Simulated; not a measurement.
# Molecular dynamics, with input and output: BH2Cl (part 1 of 2)

The run: molecular dynamics of BH2Cl. Method and program: RKS PBE-D4/def2-TZVP.

One setting was made poor on purpose. It belongs to a series of runs on one base structure; here: dynamics from the start.

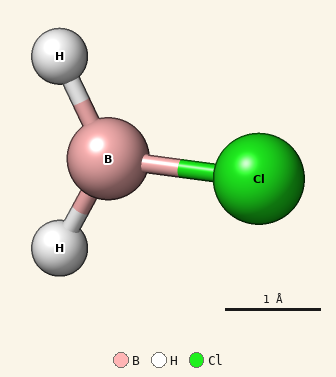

Figure 1. The starting structure (ball-and-stick view, seen at a tilt). Bond lengths as drawn: B–Cl 1.74 Å and B–H 1.20 Å.

Input file
```yaml
crystal:
  periodic: [false, false, false]
  atoms:
    - { symbol: B, position_ang: [0.01136, 0.0, -0.00655] }
    - { symbol: H, position_ang: [0.053212, 0.0, 1.189587] }
    - { symbol: Cl, position_ang: [1.51932, 0.0, -0.87716] }
    - { symbol: H, position_ang: [-1.003592, 0.0, -0.640876] }
basis:
  gaussian: { orbitals: def2-TZVP }
hamiltonian:
  xc: pbe
  dispersion: d4
md:
  timestep: 0.5
  n_steps: 100
  ensemble: nvt_nose_hoover
  temperature: 1500.0
  initial_velocities: maxwell_boltzmann
  seed: 300346
  nose_hoover: { tau: 3.0, chain_length: 1 }
```

Run on 1 thread of AMD EPYC (Zen 5), 16 GiB of memory available, shared host.

Launched with:
```bash
dft run input.yaml --threads 1 --pin off --max-ram 2048MiB --backend cpu --events-out ev --progress --plain --runs-dir out
```

Log
```
Engine: dft, x86_64-unknown-linux-gnu
Functional definition: PBE
  parameter kappa = 0.804
  parameter beta = 0.06672455060314922
  exchange = pbe_x(kappa = kappa, mu = beta*pi^2/3)
  correlation = pbe_c(beta = beta)
513 factors; their error is unknown
mean field evaluation 1: about -13223.6744 eV, gradient 2.7e1 eV
mean field evaluation 2: about -13221.3869 eV, gradient 3.8e1 eV
mean field evaluation 4: about -13226.0490 eV, gradient 1.3e0 eV
mean field evaluation 8: about -13226.0456 eV, gradient 2.6e-2 eV
mean field -13226.04558527 eV, -486.0482103229 hartree, gradient 3.1e-5 eV, S^2 0.000000; 0 other end points of the search recorded, 0 dependent functions left out
the calculation of the forces begins
reference -13226.04561861 eV, -486.0482115480 hartree; 12, 12 occupied and 68, 68 virtual orbitals, 513 factors
md step     0: t =     0.00 fs  T =  1500.0 K  F+E_penalty+E_count = -13226.08566539 eV  E_kin = 0.387780 eV  conserved = -13225.69788539 eV  (25 SCF iters)
these checks for a lower state are left out or cut short: starts, cluster_reference, orbital_swaps, neighbouring_geometries, increment
513 factors; their error is unknown
mean field evaluation 16: about -13226.0414 eV, gradient 9.6e-1 eV
mean field -13226.03684626 eV, -486.0478891705 hartree, gradient 5.8e-6 eV, S^2 0.000000; 0 other end points of the search recorded, 0 dependent functions left out
the calculation of the forces begins
reference -13226.03687965 eV, -486.0478903972 hartree; 12, 12 occupied and 68, 68 virtual orbitals, 513 factors
md step     1: t =     0.50 fs  T =  1467.3 K  F+E_penalty+E_count = -13226.07694274 eV  E_kin = 0.379321 eV  conserved = -13225.69767941 eV  (28 SCF iters, 3 dispersion substeps)
[... from here on the SCF iterations and repeated set-up lines of each step are left out, up to the last step ...]
md step     2: t =     1.00 fs  T =  1378.7 K  F+E_penalty+E_count = -13226.05313523 eV  E_kin = 0.356417 eV  conserved = -13225.69736618 eV  (27 SCF iters, 3 dispersion substeps)
md step     3: t =     1.50 fs  T =  1255.1 K  F+E_penalty+E_count = -13226.01874384 eV  E_kin = 0.324478 eV  conserved = -13225.69702685 eV  (28 SCF iters, 3 dispersion substeps)
md step     4: t =     2.00 fs  T =  1119.5 K  F+E_penalty+E_count = -13225.97869303 eV  E_kin = 0.289413 eV  conserved = -13225.69671959 eV  (27 SCF iters, 3 dispersion substeps)
md step     5: t =     2.50 fs  T =   991.4 K  F+E_penalty+E_count = -13225.93736144 eV  E_kin = 0.256293 eV  conserved = -13225.69647653 eV  (29 SCF iters, 3 dispersion substeps)
md step     6: t =     3.00 fs  T =   885.0 K  F+E_penalty+E_count = -13225.89807408 eV  E_kin = 0.228782 eV  conserved = -13225.69630883 eV  (29 SCF iters, 3 dispersion substeps)
md step     7: t =     3.50 fs  T =   809.2 K  F+E_penalty+E_count = -13225.86296151 eV  E_kin = 0.209199 eV  conserved = -13225.69621440 eV  (28 SCF iters, 3 dispersion substeps)
md step     8: t =     4.00 fs  T =   769.2 K  F+E_penalty+E_count = -13225.83301497 eV  E_kin = 0.198855 eV  conserved = -13225.69618610 eV  (29 SCF iters, 3 dispersion substeps)
md step     9: t =     4.50 fs  T =   767.4 K  F+E_penalty+E_count = -13225.80816857 eV  E_kin = 0.198383 eV  conserved = -13225.69621778 eV  (29 SCF iters, 3 dispersion substeps)
md step    10: t =     5.00 fs  T =   804.0 K  F+E_penalty+E_count = -13225.78728367 eV  E_kin = 0.207850 eV  conserved = -13225.69630577 eV  (29 SCF iters, 3 dispersion substeps)
md step    11: t =     5.50 fs  T =   876.2 K  F+E_penalty+E_count = -13225.76797686 eV  E_kin = 0.226509 eV  conserved = -13225.69644634 eV  (29 SCF iters, 3 dispersion substeps)
md step    12: t =     6.00 fs  T =   975.4 K  F+E_penalty+E_count = -13225.74631451 eV  E_kin = 0.252152 eV  conserved = -13225.69662466 eV  (29 SCF iters, 3 dispersion substeps)
md step    13: t =     6.50 fs  T =  1083.8 K  F+E_penalty+E_count = -13225.71654412 eV  E_kin = 0.280194 eV  conserved = -13225.69679256 eV  (28 SCF iters, 3 dispersion substeps)
md step    14: t =     7.00 fs  T =  1172.0 K  F+E_penalty+E_count = -13225.67128216 eV  E_kin = 0.302984 eV  conserved = -13225.69683069 eV  (28 SCF iters, 3 dispersion substeps)
md step    15: t =     7.50 fs  T =  1201.1 K  F+E_penalty+E_count = -13225.60293622 eV  E_kin = 0.310509 eV  conserved = -13225.69650700 eV  (27 SCF iters, 3 dispersion substeps)
md step    16: t =     8.00 fs  T =  1137.1 K  F+E_penalty+E_count = -13225.50731715 eV  E_kin = 0.293963 eV  conserved = -13225.69548804 eV  (28 SCF iters, 3 dispersion substeps)
md step    17: t =     8.50 fs  T =   977.8 K  F+E_penalty+E_count = -13225.38963859 eV  E_kin = 0.252790 eV  conserved = -13225.69351241 eV  (24 SCF iters, 3 dispersion substeps)
md step    18: t =     9.00 fs  T =   785.5 K  F+E_penalty+E_count = -13225.27057248 eV  E_kin = 0.203071 eV  conserved = -13225.69081166 eV  (27 SCF iters, 3 dispersion substeps)
md step    19: t =     9.50 fs  T =   704.1 K  F+E_penalty+E_count = -13225.18613282 eV  E_kin = 0.182026 eV  conserved = -13225.68854149 eV  (27 SCF iters, 3 dispersion substeps)
md step    20: t =    10.00 fs  T =   937.8 K  F+E_penalty+E_count = -13225.17393258 eV  E_kin = 0.242439 eV  conserved = -13225.68841466 eV  (26 SCF iters, 3 dispersion substeps)
md step    21: t =    10.50 fs  T =  1672.5 K  F+E_penalty+E_count = -13225.24642193 eV  E_kin = 0.432374 eV  conserved = -13225.69109440 eV  (27 SCF iters, 3 dispersion substeps)
md step    22: t =    11.00 fs  T =  2927.9 K  F+E_penalty+E_count = -13225.36799092 eV  E_kin = 0.756925 eV  conserved = -13225.69479599 eV  (27 SCF iters, 3 dispersion substeps)
md step    23: t =    11.50 fs  T =  4370.4 K  F+E_penalty+E_count = -13225.46180384 eV  E_kin = 1.129824 eV  conserved = -13225.69640045 eV  (27 SCF iters, 3 dispersion substeps)
md step    24: t =    12.00 fs  T =  5310.3 K  F+E_penalty+E_count = -13225.45603594 eV  E_kin = 1.372830 eV  conserved = -13225.69433668 eV  (27 SCF iters, 3 dispersion substeps)
md step    25: t =    12.50 fs  T =  5204.0 K  F+E_penalty+E_count = -13225.33967039 eV  E_kin = 1.345347 eV  conserved = -13225.68974913 eV  (27 SCF iters, 3 dispersion substeps)
md step    26: t =    13.00 fs  T =  4236.6 K  F+E_penalty+E_count = -13225.17216435 eV  E_kin = 1.095239 eV  conserved = -13225.68516168 eV  (28 SCF iters, 3 dispersion substeps)
md step    27: t =    13.50 fs  T =  3077.4 K  F+E_penalty+E_count = -13225.03262744 eV  E_kin = 0.795568 eV  conserved = -13225.68271155 eV  (28 SCF iters, 3 dispersion substeps)
md step    28: t =    14.00 fs  T =  2199.2 K  F+E_penalty+E_count = -13224.96384097 eV  E_kin = 0.568538 eV  conserved = -13225.68289599 eV  (29 SCF iters, 3 dispersion substeps)
md step    29: t =    14.50 fs  T =  1676.4 K  F+E_penalty+E_count = -13224.96048954 eV  E_kin = 0.433381 eV  conserved = -13225.68456618 eV  (28 SCF iters, 3 dispersion substeps)
md step    30: t =    15.00 fs  T =  1392.7 K  F+E_penalty+E_count = -13224.99525014 eV  E_kin = 0.360043 eV  conserved = -13225.68633531 eV  (28 SCF iters, 3 dispersion substeps)
md step    31: t =    15.50 fs  T =  1230.4 K  F+E_penalty+E_count = -13225.04432279 eV  E_kin = 0.318074 eV  conserved = -13225.68752766 eV  (28 SCF iters, 3 dispersion substeps)
md step    32: t =    16.00 fs  T =  1125.5 K  F+E_penalty+E_count = -13225.09555407 eV  E_kin = 0.290957 eV  conserved = -13225.68809172 eV  (28 SCF iters, 3 dispersion substeps)
md step    33: t =    16.50 fs  T =  1058.0 K  F+E_penalty+E_count = -13225.14652619 eV  E_kin = 0.273518 eV  conserved = -13225.68824861 eV  (28 SCF iters, 3 dispersion substeps)
md step    34: t =    17.00 fs  T =  1028.7 K  F+E_penalty+E_count = -13225.19982025 eV  E_kin = 0.265928 eV  conserved = -13225.68824032 eV  (28 SCF iters, 3 dispersion substeps)
md step    35: t =    17.50 fs  T =  1042.3 K  F+E_penalty+E_count = -13225.25918758 eV  E_kin = 0.269448 eV  conserved = -13225.68823955 eV  (25 SCF iters, 3 dispersion substeps)
md step    36: t =    18.00 fs  T =  1100.0 K  F+E_penalty+E_count = -13225.32740937 eV  E_kin = 0.284373 eV  conserved = -13225.68836309 eV  (28 SCF iters, 3 dispersion substeps)
md step    37: t =    18.50 fs  T =  1194.9 K  F+E_penalty+E_count = -13225.40493259 eV  E_kin = 0.308906 eV  conserved = -13225.68868757 eV  (28 SCF iters, 3 dispersion substeps)
md step    38: t =    19.00 fs  T =  1309.9 K  F+E_penalty+E_count = -13225.48913199 eV  E_kin = 0.338631 eV  conserved = -13225.68925288 eV  (28 SCF iters, 3 dispersion substeps)
md step    39: t =    19.50 fs  T =  1418.2 K  F+E_penalty+E_count = -13225.57422362 eV  E_kin = 0.366643 eV  conserved = -13225.69005695 eV  (28 SCF iters, 3 dispersion substeps)
md step    40: t =    20.00 fs  T =  1487.5 K  F+E_penalty+E_count = -13225.65186433 eV  E_kin = 0.384558 eV  conserved = -13225.69101815 eV  (28 SCF iters, 3 dispersion substeps)
md step    41: t =    20.50 fs  T =  1488.7 K  F+E_penalty+E_count = -13225.71298916 eV  E_kin = 0.384870 eV  conserved = -13225.69195529 eV  (29 SCF iters, 3 dispersion substeps)
md step    42: t =    21.00 fs  T =  1408.2 K  F+E_penalty+E_count = -13225.75073240 eV  E_kin = 0.364041 eV  conserved = -13225.69260467 eV  (28 SCF iters, 3 dispersion substeps)
md step    43: t =    21.50 fs  T =  1257.3 K  F+E_penalty+E_count = -13225.76376365 eV  E_kin = 0.325025 eV  conserved = -13225.69270590 eV  (29 SCF iters, 3 dispersion substeps)
md step    44: t =    22.00 fs  T =  1074.4 K  F+E_penalty+E_count = -13225.75861976 eV  E_kin = 0.277747 eV  conserved = -13225.69218102 eV  (28 SCF iters, 3 dispersion substeps)
md step    45: t =    22.50 fs  T =   915.4 K  F+E_penalty+E_count = -13225.74901350 eV  E_kin = 0.236648 eV  conserved = -13225.69128832 eV  (28 SCF iters, 3 dispersion substeps)
md step    46: t =    23.00 fs  T =   834.6 K  F+E_penalty+E_count = -13225.75107542 eV  E_kin = 0.215763 eV  conserved = -13225.69057020 eV  (28 SCF iters, 3 dispersion substeps)
md step    47: t =    23.50 fs  T =   863.2 K  F+E_penalty+E_count = -13225.77605441 eV  E_kin = 0.223164 eV  conserved = -13225.69053352 eV  (28 SCF iters, 3 dispersion substeps)
md step    48: t =    24.00 fs  T =   994.8 K  F+E_penalty+E_count = -13225.82448674 eV  E_kin = 0.257168 eV  conserved = -13225.69127560 eV  (28 SCF iters, 3 dispersion substeps)
md step    49: t =    24.50 fs  T =  1185.5 K  F+E_penalty+E_count = -13225.88580295 eV  E_kin = 0.306463 eV  conserved = -13225.69240884 eV  (27 SCF iters, 3 dispersion substeps)
md step    50: t =    25.00 fs  T =  1371.8 K  F+E_penalty+E_count = -13225.94390787 eV  E_kin = 0.354631 eV  conserved = -13225.69336374 eV  (28 SCF iters, 3 dispersion substeps)
md step    51: t =    25.50 fs  T =  1497.5 K  F+E_penalty+E_count = -13225.98509490 eV  E_kin = 0.387144 eV  conserved = -13225.69377320 eV  (28 SCF iters, 3 dispersion substeps)
md step    52: t =    26.00 fs  T =  1535.9 K  F+E_penalty+E_count = -13226.00342896 eV  E_kin = 0.397064 eV  conserved = -13225.69363003 eV  (28 SCF iters, 3 dispersion substeps)
md step    53: t =    26.50 fs  T =  1494.3 K  F+E_penalty+E_count = -13226.00115156 eV  E_kin = 0.386317 eV  conserved = -13225.69317797 eV  (24 SCF iters, 3 dispersion substeps)
md step    54: t =    27.00 fs  T =  1402.3 K  F+E_penalty+E_count = -13225.98523473 eV  E_kin = 0.362513 eV  conserved = -13225.69270143 eV  (28 SCF iters, 3 dispersion substeps)
md step    55: t =    27.50 fs  T =  1292.7 K  F+E_penalty+E_count = -13225.96308563 eV  E_kin = 0.334192 eV  conserved = -13225.69237376 eV  (28 SCF iters, 3 dispersion substeps)
md step    56: t =    28.00 fs  T =  1189.6 K  F+E_penalty+E_count = -13225.93982802 eV  E_kin = 0.307546 eV  conserved = -13225.69222071 eV  (27 SCF iters, 3 dispersion substeps)
md step    57: t =    28.50 fs  T =  1105.1 K  F+E_penalty+E_count = -13225.91781166 eV  E_kin = 0.285684 eV  conserved = -13225.69217309 eV  (27 SCF iters, 3 dispersion substeps)
md step    58: t =    29.00 fs  T =  1042.9 K  F+E_penalty+E_count = -13225.89757610 eV  E_kin = 0.269612 eV  conserved = -13225.69214263 eV  (28 SCF iters, 3 dispersion substeps)
md step    59: t =    29.50 fs  T =  1004.3 K  F+E_penalty+E_count = -13225.87913703 eV  E_kin = 0.259637 eV  conserved = -13225.69207314 eV  (28 SCF iters, 3 dispersion substeps)
md step    60: t =    30.00 fs  T =   991.7 K  F+E_penalty+E_count = -13225.86285086 eV  E_kin = 0.256367 eV  conserved = -13225.69195522 eV  (29 SCF iters, 3 dispersion substeps)
md step    61: t =    30.50 fs  T =  1009.9 K  F+E_penalty+E_count = -13225.84963793 eV  E_kin = 0.261074 eV  conserved = -13225.69181621 eV  (29 SCF iters, 3 dispersion substeps)
md step    62: t =    31.00 fs  T =  1065.7 K  F+E_penalty+E_count = -13225.84067065 eV  E_kin = 0.275494 eV  conserved = -13225.69170242 eV  (29 SCF iters, 3 dispersion substeps)
md step    63: t =    31.50 fs  T =  1165.0 K  F+E_penalty+E_count = -13225.83672332 eV  E_kin = 0.301189 eV  conserved = -13225.69166414 eV  (28 SCF iters, 3 dispersion substeps)
md step    64: t =    32.00 fs  T =  1309.3 K  F+E_penalty+E_count = -13225.83734759 eV  E_kin = 0.338474 eV  conserved = -13225.69174446 eV  (28 SCF iters, 3 dispersion substeps)
md step    65: t =    32.50 fs  T =  1489.2 K  F+E_penalty+E_count = -13225.84001841 eV  E_kin = 0.384976 eV  conserved = -13225.69196677 eV  (28 SCF iters, 3 dispersion substeps)
md step    66: t =    33.00 fs  T =  1679.4 K  F+E_penalty+E_count = -13225.83949853 eV  E_kin = 0.434153 eV  conserved = -13225.69231342 eV  (29 SCF iters, 3 dispersion substeps)
md step    67: t =    33.50 fs  T =  1836.7 K  F+E_penalty+E_count = -13225.82792614 eV  E_kin = 0.474835 eV  conserved = -13225.69269092 eV  (28 SCF iters, 3 dispersion substeps)
md step    68: t =    34.00 fs  T =  1908.5 K  F+E_penalty+E_count = -13225.79640323 eV  E_kin = 0.493387 eV  conserved = -13225.69289623 eV  (28 SCF iters, 3 dispersion substeps)
md step    69: t =    34.50 fs  T =  1854.5 K  F+E_penalty+E_count = -13225.73868201 eV  E_kin = 0.479418 eV  conserved = -13225.69263398 eV  (29 SCF iters, 3 dispersion substeps)
md step    70: t =    35.00 fs  T =  1675.1 K  F+E_penalty+E_count = -13225.65630354 eV  E_kin = 0.433052 eV  conserved = -13225.69167355 eV  (25 SCF iters, 3 dispersion substeps)
md step    71: t =    35.50 fs  T =  1426.2 K  F+E_penalty+E_count = -13225.56219444 eV  E_kin = 0.368709 eV  conserved = -13225.69014574 eV  (28 SCF iters, 3 dispersion substeps)
md step    72: t =    36.00 fs  T =  1202.8 K  F+E_penalty+E_count = -13225.47829496 eV  E_kin = 0.310954 eV  conserved = -13225.68872300 eV  (27 SCF iters, 3 dispersion substeps)
md step    73: t =    36.50 fs  T =  1095.1 K  F+E_penalty+E_count = -13225.42535626 eV  E_kin = 0.283108 eV  conserved = -13225.68830841 eV  (27 SCF iters, 3 dispersion substeps)
md step    74: t =    37.00 fs  T =  1139.8 K  F+E_penalty+E_count = -13225.40971052 eV  E_kin = 0.294662 eV  conserved = -13225.68925891 eV  (26 SCF iters, 3 dispersion substeps)
md step    75: t =    37.50 fs  T =  1296.3 K  F+E_penalty+E_count = -13225.41708058 eV  E_kin = 0.335124 eV  conserved = -13225.69089930 eV  (27 SCF iters, 3 dispersion substeps)
md step    76: t =    38.00 fs  T =  1467.2 K  F+E_penalty+E_count = -13225.42022134 eV  E_kin = 0.379297 eV  conserved = -13225.69194410 eV  (27 SCF iters, 3 dispersion substeps)
md step    77: t =    38.50 fs  T =  1558.5 K  F+E_penalty+E_count = -13225.39659658 eV  E_kin = 0.402898 eV  conserved = -13225.69145801 eV  (26 SCF iters, 3 dispersion substeps)
md step    78: t =    39.00 fs  T =  1545.0 K  F+E_penalty+E_count = -13225.34385179 eV  E_kin = 0.399402 eV  conserved = -13225.68952608 eV  (27 SCF iters, 3 dispersion substeps)
md step    79: t =    39.50 fs  T =  1490.1 K  F+E_penalty+E_count = -13225.28168644 eV  E_kin = 0.385221 eV  conserved = -13225.68723012 eV  (27 SCF iters, 3 dispersion substeps)
md step    80: t =    40.00 fs  T =  1500.3 K  F+E_penalty+E_count = -13225.23800809 eV  E_kin = 0.387845 eV  conserved = -13225.68591860 eV  (29 SCF iters, 3 dispersion substeps)
md step    81: t =    40.50 fs  T =  1646.9 K  F+E_penalty+E_count = -13225.22913610 eV  E_kin = 0.425754 eV  conserved = -13225.68616837 eV  (29 SCF iters, 3 dispersion substeps)
md step    82: t =    41.00 fs  T =  1914.9 K  F+E_penalty+E_count = -13225.24920613 eV  E_kin = 0.495030 eV  conserved = -13225.68736963 eV  (28 SCF iters, 3 dispersion substeps)
md step    83: t =    41.50 fs  T =  2209.2 K  F+E_penalty+E_count = -13225.27623147 eV  E_kin = 0.571128 eV  conserved = -13225.68839767 eV  (28 SCF iters, 3 dispersion substeps)
md step    84: t =    42.00 fs  T =  2411.3 K  F+E_penalty+E_count = -13225.28790504 eV  E_kin = 0.623375 eV  conserved = -13225.68858076 eV  (28 SCF iters, 3 dispersion substeps)
md step    85: t =    42.50 fs  T =  2445.5 K  F+E_penalty+E_count = -13225.27392534 eV  E_kin = 0.632205 eV  conserved = -13225.68796985 eV  (28 SCF iters, 3 dispersion substeps)
md step    86: t =    43.00 fs  T =  2313.9 K  F+E_penalty+E_count = -13225.23823569 eV  E_kin = 0.598191 eV  conserved = -13225.68698694 eV  (29 SCF iters, 3 dispersion substeps)
```

Time and hardware: the PBE-D4/def2-TZVP dynamics run behind this (4 atoms in its input) took 46 s of wall time on one thread of AMD EPYC 9R45 (Zen 5). The machine was shared with other jobs. The program was a development build.
